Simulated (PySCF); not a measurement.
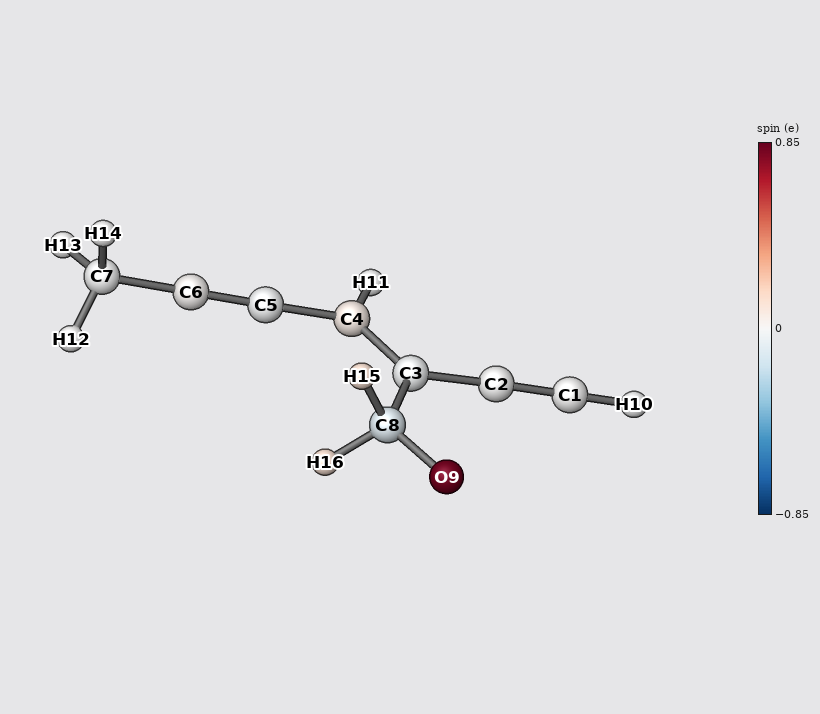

Atoms are coloured by their Mulliken spin populations. Charge 0, doublet. The geometry was computed by an optimisation with GFN2-xTB. No frequency run is at hand to confirm it as a minimum. Properties computed with UKS B3LYP, pcH-1 on C H O, non-relativistic (PySCF 2.14.0).

Give the Mulliken spin populations atom by atom.

```json
{"atom": "C1", "value (e)": "0.00"}
{"atom": "C2", "value (e)": "0.00"}
{"atom": "C3", "value (e)": "−0.02"}
{"atom": "C4", "value (e)": "0.05"}
{"atom": "C5", "value (e)": "−0.01"}
{"atom": "C6", "value (e)": "0.02"}
{"atom": "C7", "value (e)": "0.00"}
{"atom": "C8", "value (e)": "−0.09"}
{"atom": "O9", "value (e)": "0.81"}
{"atom": "H10", "value (e)": "0.00"}
{"atom": "H11", "value (e)": "0.00"}
{"atom": "H12", "value (e)": "0.00"}
{"atom": "H13", "value (e)": "0.00"}
{"atom": "H14", "value (e)": "0.00"}
{"atom": "H15", "value (e)": "0.12"}
{"atom": "H16", "value (e)": "0.12"}
```

The run warned: orbitally degenerate or nearly so: second-order g, spin-orbit hyperfine and D do not apply.

Mulliken values depend strongly on the basis set.

Run time: the PySCF run behind this (16 atoms in its input) took 99 s of wall time on one thread of Arm Neoverse V1, with a peak memory of 0.97 GiB. The host was shared with other jobs.
